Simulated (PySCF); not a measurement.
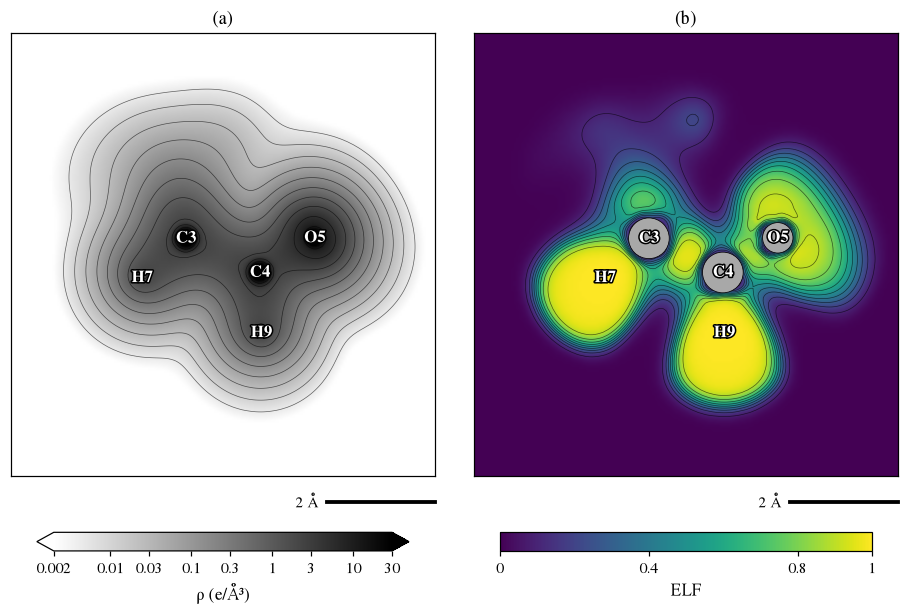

C3H4O2 (SMILES O=CCC=O). (a) total electron density; (b) electron localisation function on the plane of atoms C3, C4 and H9. Grey discs cover the atomic cores in the ELF map.

Geometry: PBE0-D3(BJ)/ma-def2-SVP.

Method: DFT single point, gas phase, functional PBE0 in PySCF.

```xyz
9

O     2.1699   -0.7656   -0.4133
C     1.1547   -0.5446    0.1872
C     0.1301    0.4738   -0.2669
C    -1.2877    0.0487    0.0238
O    -1.6358   -0.3804    1.0921
H     0.9026   -1.0787    1.1353
H     0.2939    0.7296   -1.3229
H     0.3164    1.3839    0.3348
H    -2.0163    0.1475   -0.8190
```

### Read the bonding off the picture.

The section cuts through C, O and H sites.
C–O (1.20 Å): ρ is about 3.4 e/Å³ halfway; the ELF peaks at about 0.85 between the atoms (a short, multiple covalent bond).
C–C (1.51 Å): the density is about 1.8 e/Å³ at the midpoint; the ELF peaks at about 0.95 between the atoms; a shared electron pair.
C–H (1.10 Å): the density is about 2 e/Å³ at the midpoint; the ELF climbs to about 1 towards the hydrogen, as it does in any bond to H; a covalent bond by its length.
The ELF also peaks beside O5, away from the bonds: lone-pair regions.

The PySCF run behind this (9 atoms in its input) needed 9.4 s of wall time on one thread of Arm Neoverse V1, with a peak memory of 0.62 GiB. The host was shared with other jobs, which can slow a run.
